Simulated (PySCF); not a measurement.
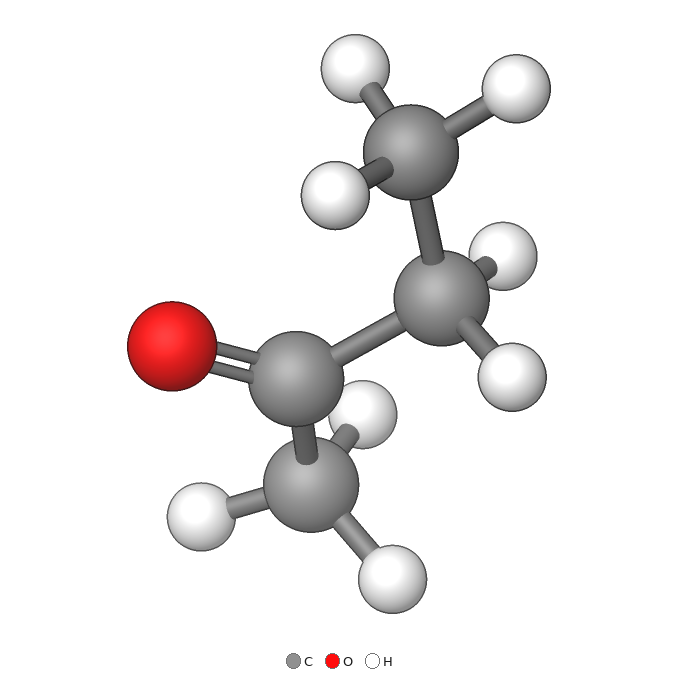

Geometry: a frame of a GFN2-xTB molecular-dynamics simulation, not a minimum. Method: PBE0/pcSseg-1, gas phase (PySCF 2.14.0).

> Give the HOMO–LUMO gap at this level.

6.89 eV.

> Give the dipole moment at this level.

2.81 D.

> Estimate the HOMO energy (Kohn–Sham orbital).

−7.23 eV.

The PBE0/pcSseg-1 NMR shielding run behind this (13 atoms in its input) took 22 s of wall time on one thread (processor not recorded).
